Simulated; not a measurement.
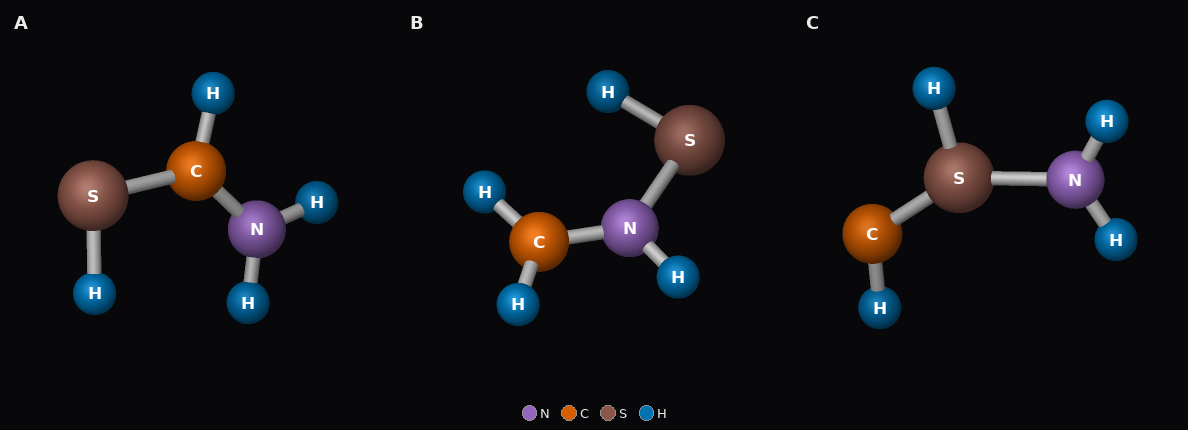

3 stationary structures of one formula. Charge +1, singlet. Geometries: PBE-D4/def2-SVP. Electronic energies: PBE-D4/def2-SVP, without zero-point energy. No frequency run is at hand to confirm each as a minimum. Each is one conformer, not always the lowest.

> Rank them by energy, lowest first.

A is lowest (Cs); B lies 29.1 kcal/mol above it (Cs), C lies 117.0 kcal/mol above it (Cs).

Time and hardware: 3 timed runs behind this (inputs of 7 atoms) took 5.5 to 10 s of wall time each, on 2 threads of Arm Neoverse V1. The hosts were shared, and the program was a development build.
